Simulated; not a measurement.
# KGe: one candidate structure, part 2 of 2

Aim: relax KGe from this start, random cell with space group Pmn2_1 (No. 31), and see where it ends.

DFT PBE, scalar-relativistic, plane waves, PAW.

### Step 3. Rough relaxation on the coarse mesh

input.yaml reads:

```yaml
crystal:
  lattice:
    - [3.5049582082, 0.0, 0.0]
    - [0.0, 3.9460006107, 0.0]
    - [0.0, 0.0, 9.9700866697]
  atoms:
    - { symbol: K, position: [0.0, 0.5, 0.2067588997] }
    - { symbol: K, position: [0.5, 0.0, 0.7932411003] }
    - { symbol: Ge, position: [0.0, 0.5, 0.5429940245] }
    - { symbol: Ge, position: [0.5, 0.0, 0.4570059755] }
basis:
  ecutwfc: 420
kpoints:
  mp_grid: { grid: [6, 4, 2] }
hamiltonian:
  xc: pbe
scf:
  occupations: { method: gaussian, width: 0.1 }
  lower_state_search: "off"
output:
  forces: true
  stress: true
  eigenvalues: true
relax:
  adjacent_minimum: "off"
  f_tol: 0.04
  max_steps: 70
  cell: { stress_tol: 0.4 }
```

Run with:

```sh
> dft run input.yaml --threads 1 --pin off --max-ram 2560MiB --backend cpu --events-out ev --progress --plain --runs-dir out
```

Log:

```text
Warning: RAYON_NUM_THREADS=1 ignored (pool sized by the plan → 1); use --threads N
Engine: dft, aarch64-unknown-linux-gnu
Pseudopotentials: kind: paw
Pseudopotential: K, paw, valence charge 9, recommended cutoff 420 eV (normal), K.paw
Pseudopotential: Ge, paw, valence charge 14, recommended cutoff 420 eV (normal), Ge.paw
Functional definition: PBE
  parameter kappa = 0.804
  parameter beta = 0.06672455060314922
  exchange = pbe_x(kappa = kappa, mu = beta*pi^2/3)
  correlation = pbe_c(beta = beta)
Crystal: 4 atoms, lattice volume = 137.892 Å³
Basis set: ecut = 420 eV, 2699 PW (Γ), exchange–correlation on 48×54×144 points (8 copies of the dense FFT grid, shifted against one another)
Bands: 28, of which v1, the nominal top of the filled ones, is band 23 counted from 1 (22 counted from 0)
Symmetry: 8 space group operations
Space group: Pmmn (ITA 59), of the structure as read, at distance tolerance 5.2e-5 Å
k-points: 24 of 48
Non-local potential: K, projectors of the file, l = 0: 3, l = 1: 2, l = 2: 2
Non-local potential: Ge, projectors of the file, l = 0: 2, l = 1: 2, l = 2: 3, l = 3: 1
PAW form: soft (Blöchl's): semilocal exchange-correlation on the pseudo side does not see the compensation charge
PAW one-centre angular grid: K, 110 points (default); XC on 64 Gauss nodes
PAW one-centre angular grid: Ge, 590 points (default); XC on 64 Gauss nodes
Initial density: superposition of atomic densities (neutral atoms: chi_scale 0, normalization atom), corrected by the library's trained network
Initial wavefunctions: pseudopotential atomic-orbital guess
Functional: x = pbe(κ = 0.804, μ = 0.2195149727645171), c = pbe(β = 0.06672455060314922)
SCF iter   1: F=—  HF=-11665.181984 eV  |F-HF|=—  |Δ(HF+E_count)|=         —  Δρ=2.75e-3  dr2=1.23e-1  ethr=1.77e-3  ⟨swp⟩=6.1  Hψ=2884  notcnv=0
preconditioner: auto → Kerker (q_TF=auto, 2.272 Å⁻¹)  [metal: Δε(μ)=0.015 eV  Ē_g=5.762 eV  σ=0.100 eV  W_gap=0.08  n_scr=26 (ndim 8)  ℏωp=9.6 eV  f_vac=0.002  D(μ)=2.98/eV (n_scr^D=18)]
SCF iter   2: F=—  HF=-11665.174354 eV  |F-HF|=—  |Δ(HF+E_count)|=   7.63e-3  Δρ=1.64e-3  dr2=4.51e-2  ethr=2.68e-4  ⟨swp⟩=1.0  Hψ=864  notcnv=0
SCF iter   3: F=—  HF=-11665.171730 eV  |F-HF|=—  |Δ(HF+E_count)|=   2.62e-3  Δρ=7.11e-4  dr2=2.73e-3  ethr=9.79e-5  ⟨swp⟩=1.0  Hψ=659  notcnv=0
SCF iter   4: F=—  HF=-11665.171256 eV  |F-HF|=—  |Δ(HF+E_count)|=   4.74e-4  Δρ=3.52e-4  dr2=6.22e-4  ethr=5.94e-6  ⟨swp⟩=2.0  Hψ=945  notcnv=0
SCF iter   5: F=—  HF=-11665.171236 eV  |F-HF|=—  |Δ(HF+E_count)|=   1.99e-5  Δρ=1.50e-4  dr2=7.73e-5  ethr=1.35e-6  ⟨swp⟩=2.2  Hψ=852  notcnv=0
SCF iter   6: F=—  HF=-11665.171270 eV  |F-HF|=—  |Δ(HF+E_count)|=   3.40e-5  Δρ=7.30e-5  dr2=1.91e-5  ethr=1.68e-7  ⟨swp⟩=2.0  Hψ=708  notcnv=0
SCF iter   7: F=—  HF=-11665.171268 eV  |F-HF|=—  |Δ(HF+E_count)|=   1.60e-6  Δρ=2.18e-5  dr2=1.79e-6  ethr=4.16e-8  ⟨swp⟩=3.0  Hψ=1173  notcnv=0
SCF iter   8: F=—  HF=-11665.171268 eV  |F-HF|=—  |Δ(HF+E_count)|=   7.37e-8  Δρ=8.62e-6  dr2=3.49e-7  ethr=3.88e-9  ⟨swp⟩=1.8  Hψ=701  notcnv=0
SCF iter   9: F=-11665.171268 eV  HF=-11665.171268 eV  |F-HF|=5.84e-9  |Δ(HF+E_count)|=   1.04e-8  Δρ=2.00e-6  dr2=1.85e-8  ethr=2.17e-10  ⟨swp⟩=5.8  Hψ=2449  notcnv=0
SCF 1 converged in 9 iterations: F = -11665.171268 eV  dr2 = 1.85e-8
relax step   1: F+E_penalty+E_count = -11665.17126832 eV  Δ(F+E_penalty+E_count) = +0.000e0 eV  max|allowed force component| = 4.158e-1 eV/Å  Δτ_max = 0.0000 Å  P = +0.193 GPa  Ω = 137.892 Å³  (9 SCF iters, dr2 threshold 1.00e-7 eV, accepted)
Crystal: 4 atoms, lattice volume = 139.500 Å³
Basis set: ecut = 420 eV, 2743 PW (Γ), exchange–correlation on 48×54×144 points (8 copies of the dense FFT grid, shifted against one another)
Initial density: handed on by an earlier stage of this run
Initial wavefunctions: those handed on with the density
iter 1 solved again at ethr=3.68e-4 eV; its pass at ethr=3.10e-3 eV (dr2=1.69e-1 eV) is discarded
SCF iter   1: F=—  HF=-11665.250655 eV  |F-HF|=—  |Δ(HF+E_count)|=         —  Δρ=4.83e-3  dr2=1.74e-1  ethr=3.68e-4  ⟨swp⟩=1.0  Hψ=3531  notcnv=0
preconditioner: auto → LDOS  [metal: Δε(μ)=0.021 eV  Ē_g=5.705 eV  σ=0.100 eV  W_gap=0.12  n_scr=26 (ndim 8)  ℏωp=9.6 eV  f_vac=0.012  D(μ)=2.55/eV (n_scr^D=12)  β→1.0]
SCF iter   2: F=—  HF=-11665.235739 eV  |F-HF|=—  |Δ(HF+E_count)|=   1.49e-2  Δρ=2.29e-3  dr2=9.51e-3  ethr=3.68e-4  ⟨swp⟩=2.0  Hψ=989  notcnv=0
SCF iter   3: F=—  HF=-11665.234149 eV  |F-HF|=—  |Δ(HF+E_count)|=   1.59e-3  Δρ=1.67e-3  dr2=4.87e-3  ethr=2.07e-5  ⟨swp⟩=2.0  Hψ=1225  notcnv=0
SCF iter   4: F=—  HF=-11665.232671 eV  |F-HF|=—  |Δ(HF+E_count)|=   1.48e-3  Δρ=1.47e-4  dr2=5.12e-5  ethr=1.06e-5  ⟨swp⟩=2.0  Hψ=905  notcnv=0
SCF iter   5: F=—  HF=-11665.232681 eV  |F-HF|=—  |Δ(HF+E_count)|=   9.93e-6  Δρ=5.38e-5  dr2=7.09e-6  ethr=1.11e-7  ⟨swp⟩=2.0  Hψ=1176  notcnv=0
SCF iter   6: F=—  HF=-11665.232681 eV  |F-HF|=—  |Δ(HF+E_count)|=   2.59e-7  Δρ=1.99e-5  dr2=9.97e-7  ethr=1.54e-8  ⟨swp⟩=2.0  Hψ=1176  notcnv=0
SCF iter   7: F=-11665.232681 eV  HF=-11665.232681 eV  |F-HF|=1.73e-7  |Δ(HF+E_count)|=   2.56e-7  Δρ=9.57e-6  dr2=2.07e-7  ethr=8.70e-10  ⟨swp⟩=5.8  Hψ=2736  notcnv=0
SCF 2 converged in 7 iterations: F = -11665.232681 eV  dr2 = 2.07e-7
relax step   2: F+E_penalty+E_count = -11665.23268088 eV  Δ(F+E_penalty+E_count) = -6.141e-2 eV  max|allowed force component| = 2.414e-1 eV/Å  Δτ_max = 0.0681 Å  P = -0.265 GPa  Ω = 139.500 Å³  energy of the carried Pulay correction = -9.483e-5 eV  (7 SCF iters, dr2 threshold 4.00e-7 eV, accepted)
Crystal: 4 atoms, lattice volume = 140.610 Å³
Basis set: ecut = 420 eV, 2761 PW (Γ), exchange–correlation on 48×54×144 points (8 copies of the dense FFT grid, shifted against one another)
iter 1 solved again at ethr=2.85e-3 eV; its pass at ethr=3.10e-3 eV (dr2=1.31e0 eV) is discarded
SCF iter   1: F=—  HF=-11665.235958 eV  |F-HF|=—  |Δ(HF+E_count)|=         —  Δρ=1.25e-2  dr2=1.32e0  ethr=2.85e-3  ⟨swp⟩=1.0  Hψ=3788  notcnv=0
preconditioner: auto → LDOS  [metal: Δε(μ)=0.084 eV  Ē_g=12.088 eV  σ=0.100 eV  W_gap=0.42  n_scr=26 (ndim 8)  ℏωp=14.7 eV  f_vac=0.199  D(μ)=1.03/eV (n_scr^D=2)  β→1.0]
SCF iter   2: F=—  HF=-11665.287317 eV  |F-HF|=—  |Δ(HF+E_count)|=   5.14e-2  Δρ=1.21e-2  dr2=1.81e0  ethr=2.85e-3  ⟨swp⟩=3.3  Hψ=1277  notcnv=0  defer=1
SCF iter   3: F=—  HF=-11665.067768 eV  |F-HF|=—  |Δ(HF+E_count)|=   2.20e-1  Δρ=1.86e-3  dr2=9.88e-3  ethr=2.85e-3  ⟨swp⟩=2.3  Hψ=942  notcnv=0  defer=10
SCF iter   4: F=—  HF=-11665.066817 eV  |F-HF|=—  |Δ(HF+E_count)|=   9.50e-4  Δρ=5.71e-4  dr2=1.69e-3  ethr=2.15e-5  ⟨swp⟩=3.0  Hψ=1221  notcnv=0  defer=11
SCF iter   5: F=—  HF=-11665.066678 eV  |F-HF|=—  |Δ(HF+E_count)|=   1.39e-4  Δρ=2.26e-4  dr2=7.12e-5  ethr=3.67e-6  ⟨swp⟩=2.0  Hψ=1152  notcnv=0  defer=11
SCF iter   6: F=—  HF=-11665.066703 eV  |F-HF|=—  |Δ(HF+E_count)|=   2.52e-5  Δρ=6.37e-5  dr2=1.17e-5  ethr=1.55e-7  ⟨swp⟩=2.0  Hψ=1170  notcnv=0  defer=11
SCF iter   7: F=—  HF=-11665.066708 eV  |F-HF|=—  |Δ(HF+E_count)|=   4.45e-6  Δρ=3.19e-5  dr2=1.49e-6  ethr=2.54e-8  ⟨swp⟩=3.0  Hψ=1167  notcnv=0  defer=11
SCF iter   8: F=—  HF=-11665.066708 eV  |F-HF|=—  |Δ(HF+E_count)|=   4.73e-7  Δρ=8.93e-6  dr2=8.48e-7  ethr=8.70e-10  ⟨swp⟩=7.1  Hψ=2994  notcnv=0
SCF iter   9: F=-11665.066708 eV  HF=-11665.066708 eV  |F-HF|=1.30e-7  |Δ(HF+E_count)|=   6.84e-8  Δρ=3.56e-6  dr2=1.56e-7  ethr=8.70e-10  ⟨swp⟩=3.1  Hψ=2160  notcnv=0
SCF 3 converged in 9 iterations: F = -11665.066708 eV  dr2 = 1.56e-7
relax step   3: F+E_penalty+E_count = -11665.06670801 eV  Δ(F+E_penalty+E_count) = +1.660e-1 eV  max|allowed force component| = 1.103e0 eV/Å  Δτ_max = 0.1947 Å  P = -0.649 GPa  Ω = 140.610 Å³  energy of the carried Pulay correction = -1.597e-4 eV  (9 SCF iters, dr2 threshold 4.00e-7 eV, rejected (line search))
[... 16 lines left out ...]
relax step   4: F+E_penalty+E_count = -11665.26459651 eV  Δ(F+E_penalty+E_count) = -3.192e-2 eV  max|allowed force component| = 1.524e-1 eV/Å  Δτ_max = 0.0523 Å  P = -0.416 GPa  Ω = 139.053 Å³  energy of the carried Pulay correction = -6.855e-5 eV  (10 SCF iters, accepted)
[... 11 lines left out ...]
relax step   5: F+E_penalty+E_count = -11665.27105880 eV  Δ(F+E_penalty+E_count) = -6.462e-3 eV  max|allowed force component| = 8.530e-2 eV/Å  Δτ_max = 0.0316 Å  P = -0.213 GPa  Ω = 138.844 Å³  energy of the carried Pulay correction = -5.626e-5 eV  (7 SCF iters, dr2 threshold 4.00e-7 eV, accepted)
[... 11 lines left out ...]
relax step   6: F+E_penalty+E_count = -11665.27483761 eV  Δ(F+E_penalty+E_count) = -3.779e-3 eV  max|allowed force component| = 1.364e-2 eV/Å  Δτ_max = 0.0052 Å  P = -0.046 GPa  Ω = 137.540 Å³  energy of the carried Pulay correction = +2.091e-5 eV  (6 SCF iters, dr2 threshold 4.00e-7 eV, accepted)
Initial wavefunctions: pseudopotential atomic-orbital guess (no wavefunctions were taken with the density)
iter 1 solved again at ethr=3.48e-6 eV; its pass at ethr=3.10e-3 eV (dr2=1.60e-3 eV) is discarded
SCF iter   1: F=—  HF=-11665.256798 eV  |F-HF|=—  |Δ(HF+E_count)|=         —  Δρ=6.20e-4  dr2=1.24e-3  ethr=3.48e-6  ⟨swp⟩=2.2  Hψ=4048  notcnv=0
preconditioner: auto → LDOS  [metal: Δε(μ)=0.041 eV  Ē_g=12.168 eV  σ=0.100 eV  W_gap=0.22  n_scr=26 (ndim 8)  ℏωp=14.9 eV  f_vac=0.162  D(μ)=2.49/eV (n_scr^D=12)  β→1.0]
SCF iter   2: F=—  HF=-11665.274912 eV  |F-HF|=—  |Δ(HF+E_count)|=   1.81e-2  Δρ=1.91e-4  dr2=7.18e-4  ethr=2.70e-6  ⟨swp⟩=1.6  Hψ=703  notcnv=0
SCF iter   3: F=—  HF=-11665.274767 eV  |F-HF|=—  |Δ(HF+E_count)|=   1.45e-4  Δρ=1.12e-4  dr2=1.92e-4  ethr=1.56e-6  ⟨swp⟩=1.0  Hψ=672  notcnv=0
SCF iter   4: F=—  HF=-11665.274789 eV  |F-HF|=—  |Δ(HF+E_count)|=   2.14e-5  Δρ=8.31e-5  dr2=1.14e-4  ethr=4.17e-7  ⟨swp⟩=1.0  Hψ=672  notcnv=0
SCF iter   5: F=—  HF=-11665.274830 eV  |F-HF|=—  |Δ(HF+E_count)|=   4.08e-5  Δρ=2.88e-5  dr2=1.22e-5  ethr=2.49e-7  ⟨swp⟩=1.0  Hψ=672  notcnv=0
SCF iter   6: F=—  HF=-11665.274857 eV  |F-HF|=—  |Δ(HF+E_count)|=   2.80e-5  Δρ=5.30e-6  dr2=2.03e-7  ethr=2.66e-8  ⟨swp⟩=1.0  Hψ=672  notcnv=0
SCF iter   7: F=—  HF=-11665.274858 eV  |F-HF|=—  |Δ(HF+E_count)|=   5.49e-7  Δρ=1.47e-6  dr2=2.86e-8  ethr=4.40e-10  ⟨swp⟩=2.0  Hψ=840  notcnv=0
SCF iter   8: F=-11665.274858 eV  HF=-11665.274858 eV  |F-HF|=3.78e-10  |Δ(HF+E_count)|=   2.47e-9  Δρ=3.78e-7  dr2=6.74e-10  ethr=5.57e-12  ⟨swp⟩=3.0  Hψ=2255  notcnv=0
SCF 7 converged in 8 iterations: F = -11665.274858 eV  dr2 = 6.74e-10
relax step   7: F+E_penalty+E_count = -11665.27485805 eV  Δ(F+E_penalty+E_count) = -2.044e-5 eV  max|allowed force component| = 1.373e-2 eV/Å  Δτ_max = 0.0000 Å  P = -0.045 GPa  Ω = 137.540 Å³  stress off target by 6.70e-2 GPa  SCF on the basis re-selected at this cell (its energy is not comparable with the rows above)  (8 SCF iters)
basis re-selected at this cell: Δ(F+E_penalty+E_count) = -2.044e-5 eV, ΔP = +0.002 GPa vs the last step (what re-selecting the basis moved, of the pressure what is left beyond the Pulay correction that the steps carried, after the strain that the cell walked since its last selection, with what the two solves' SCF thresholds leave and, on support functions, any second-order correction that the steps lacked; it is no measure of the basis error at this ecutwfc). This SCF's stress stands 6.70e-2 GPa from its target on what of the cell is left free (relax.cell.stress_tol is 4.00e-1 GPa) and its largest allowed force component is 1.37e-2 eV/Å (relax.f_tol is 4.00e-2 eV/Å): within both
SCF converged after 8 iterations
Free energy (F): -11665.274858 eV
Harris-Foulkes:  -11665.274858 eV  (|F-HF|=3.78e-10)
Internal energy: -11665.262539 eV  (E = F + TS)
E sigma→0 (E₀):  -11665.268699 eV
Entropy (-TS):   -0.012319 eV (-3.080 meV/atom)
Fermi energy:    5.178796 eV
--- Per-component energies (eV) ---
  E_band       = -589.374654
  E_kinetic    = 727.357585
  E_local      = -9292.658120  (includes V_loc(G=0)·N_el)
  E_nonlocal   = 857.481626
  E_hartree    = 4124.725217
  E_xc         = -419.719650
  E_vxc        = -456.524135  (∫ρ·V_xc dr)
  E_paw        = -5598.424393  (= ΣΔE_a)
  E_vpaw       = -674.483340  (= ΣTr[D̂ρ^β])
  E_aug_tail   = 0.000549  (compensation charges beyond the density's cutoff)
  E_ewald      = -2064.025353
  E_smearing   = -0.012319  (= −TS)
  E_closure    = -0.000000  (closes the sum)
  Σ components = -11665.274858   (vs F -11665.274858, Δ=0.00e0)
--- Forces (eV/Å), atoms counted from 1 ---
  atom   1  K      0.00000000    -0.00000000    -0.00688216
  atom   2  K     -0.00000000     0.00000000     0.00688216
  atom   3  Ge     0.00000000     0.00000000    -0.01372563
  atom   4  Ge    -0.00000000    -0.00000000     0.01372563
  max |Σ_I F_I| component: 1.73e-18 eV/Å
--- Stress (GPa, compression-positive) ---
       -0.040546       0.000000       0.000000
        0.000000      -0.066985       0.000000
        0.000000       0.000000      -0.026584
  P = ⅓ Tr σ = -0.0447 GPa (-0.447 kbar)
--- Band table (eV; the first three rows and the last of 24) ---
  k-point 0: bands = ["-26.2977", "-26.2969", "-19.0827", "-19.0619", "-18.9828", "-18.9764", "-18.9630", "-18.9545", "-18.9475", "-18.9321", "-18.9317", "-18.9293", "-9.8278", "-9.7810", "-9.6786", "-9.6762", "-9.6105", "-9.6088", "-5.4841", "-0.1668", "3.4486", "4.5873", "5.1487", "5.6432", "5.8459", "6.5842", "8.7184", "9.0436"]
  k-point 1: bands = ["-26.2976", "-26.2970", "-19.0827", "-19.0619", "-18.9828", "-18.9764", "-18.9630", "-18.9545", "-18.9475", "-18.9321", "-18.9317", "-18.9293", "-9.8060", "-9.8032", "-9.6781", "-9.6767", "-9.6101", "-9.6091", "-5.4822", "-0.1852", "3.8795", "4.2917", "4.5877", "5.6660", "5.8463", "8.0702", "8.2376", "8.8281"]
  k-point 2: bands = ["-26.2869", "-26.2863", "-19.0747", "-19.0484", "-19.0073", "-18.9917", "-18.9755", "-18.9526", "-18.9460", "-18.9270", "-18.9253", "-18.9093", "-9.8272", "-9.8268", "-9.7930", "-9.7616", "-9.5988", "-9.5976", "-4.8811", "-0.7955", "2.3747", "4.1515", "5.2719", "6.4711", "6.9639", "7.8894", "7.9584", "8.5652"]
  k-point 23: bands = ["-26.2303", "-26.2303", "-19.0239", "-19.0239", "-18.9945", "-18.9945", "-18.9845", "-18.9845", "-18.9389", "-18.9389", "-18.9296", "-18.9296", "-10.0512", "-10.0512", "-9.8830", "-9.8830", "-9.6862", "-9.6862", "-1.4464", "-1.4464", "1.5744", "1.5744", "5.1550", "5.1550", "7.1291", "7.1291", "8.3862", "8.3862"]
--- Relaxed structure (6 steps of the walk, 5 accepted, 1 SCFs on fresh bases) ---
  F+E_penalty+E_count = -11665.27485805 eV   max|allowed force component| = 1.373e-2 eV/Å   (the final SCF, on the basis selected at the relaxed cell)
  cell:  # Å, volume = 137.5399 Å³
    - [3.529459517796264, 0.0, 0.0]
    - [0.0, 3.7910124379224834, 0.0]
    - [0.0, 0.0, 10.279339500530437]
  atoms:
    - { symbol: K, position: [8.585738714557993e-37, 0.5, 0.21632584997558382] }
    - { symbol: K, position: [0.49999999999999994, 0.0, 0.7836741500244163] }
    - { symbol: Ge, position: [-8.585738714557993e-37, 0.5, 0.5536476732504134] }
    - { symbol: Ge, position: [0.49999999999999994, 0.0, 0.4463523267495867] }
```

It took 45 s on 1 thread of Arm Neoverse V1, shared host; peak memory 0.4 GiB.

The steps of the relaxation:

| step | energy from step 1 (eV/cell) | largest force component (eV/Å) | pressure (GPa) | volume (Å³) |
| --- | --- | --- | --- | --- |
| 1 | 0.0000 | 0.4158 | 0.19 | 137.89 |
| 2 | -0.0614 | 0.2414 | -0.26 | 139.50 |
| 3 | 0.1046 | 1.1030 | -0.65 | 140.61 |
| 4 | -0.0933 | 0.1524 | -0.42 | 139.05 |
| 5 | -0.0998 | 0.0853 | -0.21 | 138.84 |
| 6 | -0.1036 | 0.0136 | -0.05 | 137.54 |
| 7 | -0.1036 | 0.0137 | -0.04 | 137.54 |

Step 1 is the start. Step 7 repeats the geometry before it on a plane-wave basis chosen anew for that cell, so its energy need not be comparable with the rows above. Step 3 was tried and not accepted.

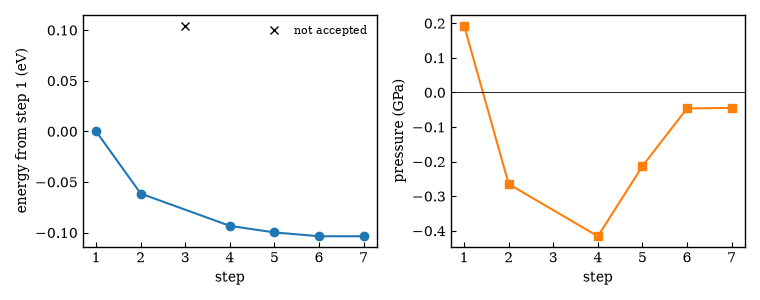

Energy and pressure along the relaxation.

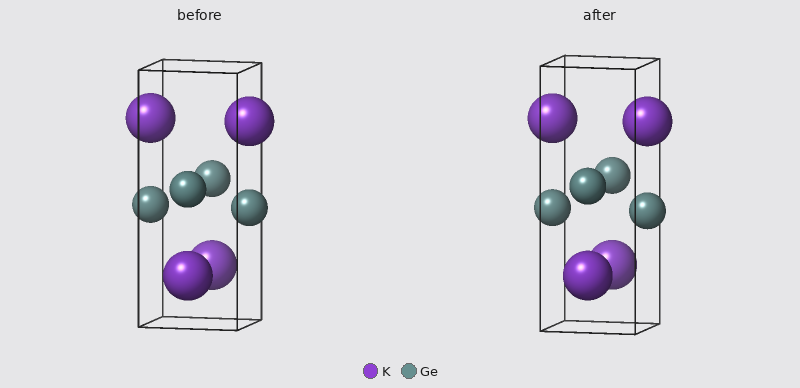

The structure before (left) and after (right) the relaxation, drawn at the same scale.

|  | before | after | change |
| --- | --- | --- | --- |
| a (Å) | 3.505 | 3.529 | +0.7 % |
| b (Å) | 3.946 | 3.791 | -3.9 % |
| c (Å) | 9.970 | 10.279 | +3.1 % |
| volume (Å³/atom) | 34.47 | 34.38 | -0.3 % |
| shortest distance (Å) | 2.775 | 2.815 | +1.4 % |
| space group (0.01 Å) | Pmmn | Pmmn | same |

Forces and stress were held to the start's 8 operations: a distortion of lower symmetry was not tested.

### Step 4. Full relaxation

input.yaml reads:

```yaml
crystal:
  lattice:
    - [3.5294595178, 0.0, 0.0]
    - [0.0, 3.7910124379, 0.0]
    - [0.0, 0.0, 10.2793395005]
  atoms:
    - { symbol: K, position: [0.0, 0.5, 0.21632585] }
    - { symbol: K, position: [0.5, 0.0, 0.78367415] }
    - { symbol: Ge, position: [0.0, 0.5, 0.5536476733] }
    - { symbol: Ge, position: [0.5, 0.0, 0.4463523267] }
basis:
  ecutwfc: 420
kpoints:
  mp_grid: { grid: [14, 12, 6] }
hamiltonian:
  xc: pbe
scf:
  occupations: { method: gaussian, width: 0.1 }
output:
  forces: true
  stress: true
  eigenvalues: true
relax:
  adjacent_minimum: "off"
  f_tol: 0.01
  max_steps: 80
  cell: { stress_tol: 0.05 }
```

Run with:

```sh
> dft run input.yaml --threads 1 --pin off --max-ram 2560MiB --backend cpu --events-out ev --progress --plain --runs-dir out
```

Log, cut to the lines that bear on the results:

```text
Warning: RAYON_NUM_THREADS=1 ignored (pool sized by the plan → 1); use --threads N
[...]
[... 4 set-up lines as earlier in the session ...]
[...]
Crystal: 4 atoms, lattice volume = 137.540 Å³
Basis set: ecut = 420 eV, 2677 PW (Γ), exchange–correlation on 48×54×144 points (8 copies of the dense FFT grid, shifted against one another)
Bands: 28, of which v1, the nominal top of the filled ones, is band 23 counted from 1 (22 counted from 0)
[... 2 set-up lines as earlier in the session ...]
k-points: 224 of 1008
[...]
SCF iter   1: F=—  HF=-11665.326387 eV  |F-HF|=—  |Δ(HF+E_count)|=         —  Δρ=4.48e-3  dr2=5.70e-1  ethr=1.77e-3  ⟨swp⟩=6.7  Hψ=27811  notcnv=0
[...]
--- Stress (GPa, compression-positive) ---
       -0.022168      -0.000000      -0.000000
       -0.000000       0.002239      -0.000000
       -0.000000      -0.000000      -0.003613
  P = ⅓ Tr σ = -0.0078 GPa (-0.078 kbar)
--- Band table (eV; the first three rows and the last of 224) ---
[...]
--- Relaxed structure (3 steps of the walk, 3 accepted, 1 SCFs on fresh bases) ---
  F+E_penalty+E_count = -11665.27036768 eV   max|allowed force component| = 5.925e-3 eV/Å   (the final SCF, on the basis selected at the relaxed cell)
  cell:  # Å, volume = 137.9262 Å³
    - [3.5216839150192785, 6.32092135099968e-33, 6.32092135099968e-33]
    - [6.789337387148728e-33, 3.808717075702754, 1.0566698461449459e-18]
    - [1.840930493612385e-32, 2.8651628730824846e-18, 10.282947517571744]
  atoms:
    - { symbol: K, position: [1.7105694144590052e-49, 0.5, 0.21640441177840739] }
    - { symbol: K, position: [0.5, -1.1825010657425735e-20, 0.7835955882215926] }
    - { symbol: Ge, position: [0.0, 0.5, 0.5532889354876165] }
    - { symbol: Ge, position: [0.5, 5.399672131477937e-20, 0.4467110645123836] }
```

Wall time 3.2 min (1 thread of Arm Neoverse V1, shared host); peak memory 0.84 GiB.

Relaxation path:

| step | energy from step 1 (eV/cell) | largest force component (eV/Å) | pressure (GPa) | volume (Å³) |
| --- | --- | --- | --- | --- |
| 1 | 0.0000 | 0.0114 | 0.03 | 137.54 |
| 2 | -0.0001 | 0.0022 | 0.02 | 137.70 |
| 3 | -0.0003 | 0.0059 | -0.01 | 137.93 |
| 4 | -0.0003 | 0.0059 | -0.01 | 137.93 |

Step 1 is the start. Step 4 repeats the geometry before it on a plane-wave basis chosen anew for that cell, so its energy need not be comparable with the rows above.

|  | before | after | change |
| --- | --- | --- | --- |
| a (Å) | 3.529 | 3.522 | -0.2 % |
| b (Å) | 3.791 | 3.809 | +0.5 % |
| c (Å) | 10.279 | 10.283 | 0.0 % |
| volume (Å³/atom) | 34.38 | 34.48 | +0.3 % |
| shortest distance (Å) | 2.815 | 2.816 | 0.0 % |
| space group (0.01 Å) | Pmmn | Pmmn | same |

The run keeps the 8 symmetry operations of the start, so it could not have lowered the symmetry.

### Step 5. Results

The summary covers parts 1 to 2. Changes of volume or cell count from the first structure of part 1.

Formation energies count from the elements, computed with the same settings in runs not shown here.

| quantity | value |
| --- | --- |
| cell | a = 3.522 Å, b = 3.809 Å, c = 10.283 Å, α = 90.00°, β = 90.00°, γ = 90.00° |
| space group | Pmmn (No. 59) |
| volume | 34.48 Å³/atom |
| gap on the mesh | none (metal) |
| formation energy from the elements | +0.067 eV/atom |

In words: The structure ended in another space group than at the start: Pmn2_1 to Pmmn. The formation energy of +0.07 eV/atom is positive, so the elements lie lower than this structure; another structure of the compound can lie lower.
